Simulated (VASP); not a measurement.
Single-point calculation of NaF

The run: single-point calculation of NaF (R-3m, 2 atoms in the cell). Method and program: DFT, plane waves, PAW, settings varied from a PBE run (VASP 6.6.1).

The structure was built on a prototype by a generator. The geometry comes from this level: r2SCAN (a point of a series of strains).

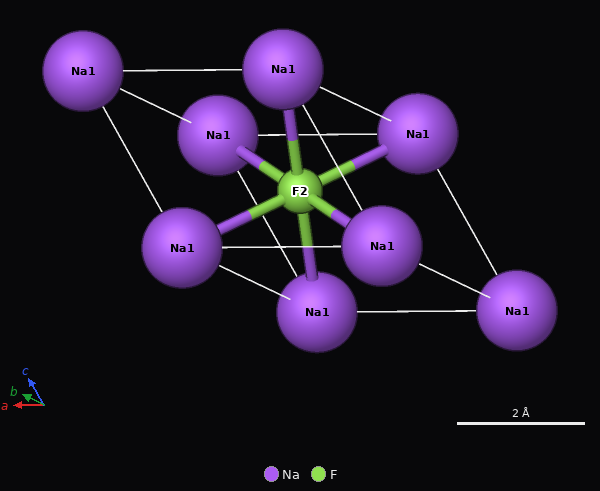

Fig. 1: The structure (ball-and-stick view of the cell of the calculation, seen at an oblique angle; atoms are numbered from 1 in the order of the input). Near neighbours in the crystal (not all of them lie inside the picture): Na has 6 F at 2.30 Å; F has 6 Na at 2.30 Å.

## INCAR
```
SIGMA = 0.020000
EDIFF = 1.00e-07
GGA = PE
PREC = Accurate
IBRION = -1
ISIF = 2
ISMEAR = -1
NBANDS = 14
NELM = 120
NSW = 0
LASPH = .TRUE.
LCHARG = .FALSE.
LWAVE = .FALSE.
LREAL = .FALSE.
NELECT = 13
ISYM = -1
ENCUT = 500
```

## KPOINTS
```
KPOINTS created by Atomic Simulation Environment
0
Gamma
4 4 4
0 0 0
```

## POSCAR
```
Na F
 1.0000000000000000
    -0.0101994263000000    2.2954681837000002    2.2954681837000002
     2.2954681837000002   -0.0101994263000000    2.2954681837000002
     2.2954681837000002    2.2954681837000002   -0.0101994263000000
 Na  F
   1   1
Cartesian
  0.0000000000000000  0.0000000000000000  0.0000000000000000
  2.2903684705500003  2.2903684705500003  2.2903684705500003
```

Run on 1 CPU thread, shared host.

Run as:
```bash
mpirun -np 1 vasp_std
```

## OSZICAR
```
N       E                     dE             d eps       ncg     rms          rms(c)
DAV:   1     0.975184670556E+02    0.97518E+02   -0.67951E+03  1810   0.103E+03
DAV:   2     0.244807519290E+00   -0.97274E+02   -0.92647E+02  1948   0.308E+02
DAV:   3    -0.445460199226E+01   -0.46994E+01   -0.46045E+01  2260   0.606E+01
DAV:   4    -0.449345769077E+01   -0.38856E-01   -0.38845E-01  1984   0.599E+00
DAV:   5    -0.449382638481E+01   -0.36869E-03   -0.36869E-03  2326   0.586E-01    0.291E+00
DAV:   6    -0.493498580246E+01   -0.44116E+00   -0.95249E-01  2056   0.662E+00    0.719E-01
DAV:   7    -0.492803507202E+01    0.69507E-02   -0.23665E-02  1876   0.139E+00    0.345E-01
DAV:   8    -0.492592609934E+01    0.21090E-02   -0.10166E-02  2050   0.852E-01    0.168E-01
DAV:   9    -0.492607489771E+01   -0.14880E-03   -0.85056E-04  1966   0.269E-01    0.166E-01
DAV:  10    -0.492580072109E+01    0.27418E-03   -0.40639E-03  2182   0.517E-01    0.914E-02
DAV:  11    -0.492565917574E+01    0.14155E-03   -0.25568E-04  1792   0.122E-01    0.296E-02
DAV:  12    -0.492564458985E+01    0.14586E-04   -0.46141E-05  1954   0.524E-02    0.498E-03
DAV:  13    -0.492564443073E+01    0.15912E-06   -0.88781E-07  2032   0.853E-03    0.202E-03
DAV:  14    -0.492564444997E+01   -0.19234E-07   -0.30288E-07  1924   0.527E-03
   1 F= -.49256444E+01 E0= -.49179210E+01  d E =-.154469E-01
```

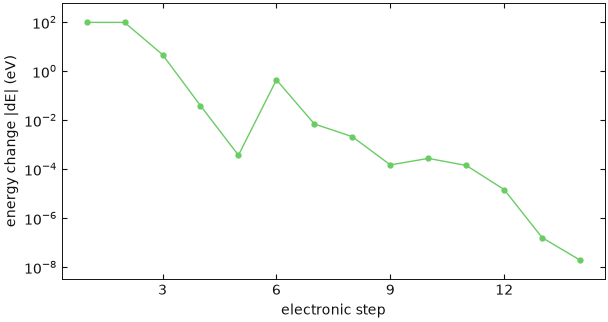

Fig. 2: Convergence of the self-consistent field: energy change |dE| against the electronic step. It takes 14 electronic steps. The density is held fixed in the first few steps, and dE rises again when its update begins.

## Parts of OUTCAR
```
k-points           NKPTS =     64   k-points in BZ     NKDIM =     64   number of bands    NBANDS=     14

   NELECT =      13.0000    total number of electrons

   dimension x,y,z NGX =    24 NGY =   24 NGZ =   24
   dimension x,y,z NGXF=    48 NGYF=   48 NGZF=   48

  energy-cutoff  :      500.00
  volume of cell :       24.35
      direct lattice vectors                 reciprocal lattice vectors
    -0.010199426  2.295468184  2.295468184    -0.216374079  0.217339782  0.217339782
     2.295468184 -0.010199426  2.295468184     0.217339782 -0.216374079  0.217339782
     2.295468184  2.295468184 -0.010199426     0.217339782  0.217339782 -0.216374079

 k-points in reciprocal lattice and weights: KPOINTS created by Atomic Simulation Env
   0.00000000  0.00000000  0.00000000       0.016
   0.25000000  0.00000000 -0.00000000       0.016
   0.50000000  0.00000000 -0.00000000       0.016
  -0.25000000  0.00000000  0.00000000       0.016
   0.00000000  0.25000000 -0.00000000       0.016
   0.25000000  0.25000000  0.00000000       0.016
   0.50000000  0.25000000 -0.00000000       0.016
  -0.25000000  0.25000000  0.00000000       0.016
   0.00000000  0.50000000 -0.00000000       0.016
   0.25000000  0.50000000 -0.00000000       0.016
   0.50000000  0.50000000  0.00000000       0.016
  -0.25000000  0.50000000 -0.00000000       0.016
   0.00000000 -0.25000000  0.00000000       0.016
   0.25000000 -0.25000000  0.00000000       0.016
   0.50000000 -0.25000000 -0.00000000       0.016
  -0.25000000 -0.25000000 -0.00000000       0.016
   0.00000000  0.00000000  0.25000000       0.016
   0.25000000  0.00000000  0.25000000       0.016
   0.50000000 -0.00000000  0.25000000       0.016
  -0.25000000  0.00000000  0.25000000       0.016
   0.00000000  0.25000000  0.25000000       0.016
   0.25000000  0.25000000  0.25000000       0.016
   0.50000000  0.25000000  0.25000000       0.016
  -0.25000000  0.25000000  0.25000000       0.016
  -0.00000000  0.50000000  0.25000000       0.016
   0.25000000  0.50000000  0.25000000       0.016
   0.50000000  0.50000000  0.25000000       0.016
  -0.25000000  0.50000000  0.25000000       0.016
   0.00000000 -0.25000000  0.25000000       0.016
   0.25000000 -0.25000000  0.25000000       0.016
   0.50000000 -0.25000000  0.25000000       0.016
  -0.25000000 -0.25000000  0.25000000       0.016
   0.00000000  0.00000000  0.50000000       0.016
   0.25000000 -0.00000000  0.50000000       0.016
   0.50000000  0.00000000  0.50000000       0.016
  -0.25000000  0.00000000  0.50000000       0.016
  -0.00000000  0.25000000  0.50000000       0.016
   0.25000000  0.25000000  0.50000000       0.016
   0.50000000  0.25000000  0.50000000       0.016
  -0.25000000  0.25000000  0.50000000       0.016
   0.00000000  0.50000000  0.50000000       0.016
   0.25000000  0.50000000  0.50000000       0.016
   0.50000000  0.50000000  0.50000000       0.016
  -0.25000000  0.50000000  0.50000000       0.016
   0.00000000 -0.25000000  0.50000000       0.016
   0.25000000 -0.25000000  0.50000000       0.016
   0.50000000 -0.25000000  0.50000000       0.016
  -0.25000000 -0.25000000  0.50000000       0.016
   0.00000000  0.00000000 -0.25000000       0.016
   0.25000000  0.00000000 -0.25000000       0.016
   0.50000000  0.00000000 -0.25000000       0.016
  -0.25000000 -0.00000000 -0.25000000       0.016
   0.00000000  0.25000000 -0.25000000       0.016
   0.25000000  0.25000000 -0.25000000       0.016
   0.50000000  0.25000000 -0.25000000       0.016
  -0.25000000  0.25000000 -0.25000000       0.016
   0.00000000  0.50000000 -0.25000000       0.016
   0.25000000  0.50000000 -0.25000000       0.016
   0.50000000  0.50000000 -0.25000000       0.016
  -0.25000000  0.50000000 -0.25000000       0.016
  -0.00000000 -0.25000000 -0.25000000       0.016
   0.25000000 -0.25000000 -0.25000000       0.016
   0.50000000 -0.25000000 -0.25000000       0.016
  -0.25000000 -0.25000000 -0.25000000       0.016

 E-fermi :  -5.4131

 k-point     1 :       0.0000    0.0000    0.0000
  band No.  band energies     occupation
      1     -24.5236      2.00000
      2     -19.5288      2.00000
      3     -19.5288      2.00000
      4     -19.5270      2.00000
      5      -5.2683      0.00143
      6      -5.2683      0.00143
      7      -5.2655      0.00125
      8       5.1795      0.00000
      9      18.0775      0.00000
     10      18.0775      0.00000
     11      18.2384      0.00000
     12      21.7114      0.00000
     13      22.9399      0.00000
     14      22.9399      0.00000

 k-point     2 :       0.2500    0.0000   -0.0000
  band No.  band energies     occupation
      1     -24.5112      2.00000
      2     -19.5333      2.00000
      3     -19.5323      2.00000
      4     -19.5092      2.00000
      5      -5.7688      2.00000
      6      -5.3563      0.11036
      7      -5.3546      0.10160
      8       6.7963      0.00000
      9      14.2049      0.00000
     10      18.8011      0.00000
     11      18.9296      0.00000
     12      21.7552      0.00000
     13      21.8199      0.00000
     14      23.7827      0.00000

 k-point     3 :       0.5000    0.0000   -0.0000
  band No.  band energies     occupation
      1     -24.4983      2.00000
      2     -19.5377      2.00000
      3     -19.5373      2.00000
      4     -19.4897      2.00000
      5      -6.2106      2.00000
      6      -5.4433      1.63773
      7      -5.4422      1.62145
      8       9.8690      0.00000
      9      10.6808      0.00000
     10      19.2411      0.00000
     11      19.3360      0.00000
     12      21.6330      0.00000
     13      21.7512      0.00000
     14      23.3191      0.00000

 k-point     4 :      -0.2500    0.0000    0.0000
  band No.  band energies     occupation
      1     -24.5112      2.00000
      2     -19.5333      2.00000
      3     -19.5323      2.00000
      4     -19.5092      2.00000
      5      -5.7688      2.00000
      6      -5.3563      0.11036
      7      -5.3546      0.10160
      8       6.7963      0.00000
      9      14.2049      0.00000
     10      18.8011      0.00000
     11      18.9296      0.00000
     12      21.7552      0.00000
     13      21.8199      0.00000
     14      23.7827      0.00000

 k-point     5 :       0.0000    0.2500   -0.0000
  band No.  band energies     occupation
      1     -24.5112      2.00000
      2     -19.5333      2.00000
      3     -19.5323      2.00000
      4     -19.5092      2.00000
      5      -5.7688      2.00000
      6      -5.3563      0.11036
      7      -5.3546      0.10159
      8       6.7963      0.00000
      9      14.2049      0.00000
     10      18.8011      0.00000
     11      18.9296      0.00000
     12      21.7552      0.00000
     13      21.8199      0.00000
     14      23.7827      0.00000

 [... the levels of 58 k-points are left out ...]

 k-point    64 :      -0.2500   -0.2500   -0.2500
  band No.  band energies     occupation
      1     -24.5087      2.00000
      2     -19.5339      2.00000
      3     -19.5339      2.00000
      4     -19.5100      2.00000
      5      -5.7708      2.00000
      6      -5.3595      0.12833
      7      -5.3595      0.12832
      8       6.8122      0.00000
      9      14.2726      0.00000
     10      18.7925      0.00000
     11      18.7925      0.00000
     12      21.7422      0.00000
     13      21.7422      0.00000
     14      23.7608      0.00000

  Total       -3.9971872     -3.9971658     -3.9972300     -0.0120507     -0.0120398     -0.0120643
  in kB     -262.9882344   -262.9868306   -262.9910543     -0.7928587     -0.7921371     -0.7937530
  external PRESSURE =    -262.9887064 kB  Pullay stress =       0.0000000 kB

 POSITION                                       TOTAL-FORCE (eV/Angst)
 -----------------------------------------------------------------------------------
      0.00000      0.00000      0.00000         0.000000      0.000000     -0.000000
      2.29037      2.29037      2.29037        -0.000000     -0.000000      0.000000
 -----------------------------------------------------------------------------------
    total drift:                                0.000000     -0.000000      0.000000

  FREE ENERGIE OF THE ION-ELECTRON SYSTEM (eV)
  ---------------------------------------------------
  free  energy   TOTEN  =        -4.9256444500 eV

  energy  without entropy=       -4.9101975170  energy(sigma->0) =       -4.91792098
```

## Results in brief

| quantity | value |
| --- | --- |
| outcome | converged |
| space group (tolerance 0.01 Å) | R-3m (166) |
| electrons treated | 13 |
| free energy | −4.9256 eV |
| Fermi energy | −5.413 eV |
| pressure | −26.30 GPa |
| largest force (length of the vector) | under 0.001 eV/Å |
| wall time | 5.8 s |
| peak memory | 0.14 GiB |

## Notes

Settings chosen away from the usual ones: NELECT changed by -1 from the neutral count; ISYM = -1; ENCUT = 500. These settings are looser than, or depart from, a standard set-up, so the numbers are not reference values for this system.

Hardware: one MPI rank of Intel Xeon 6975P-C. The machine was shared with other jobs.
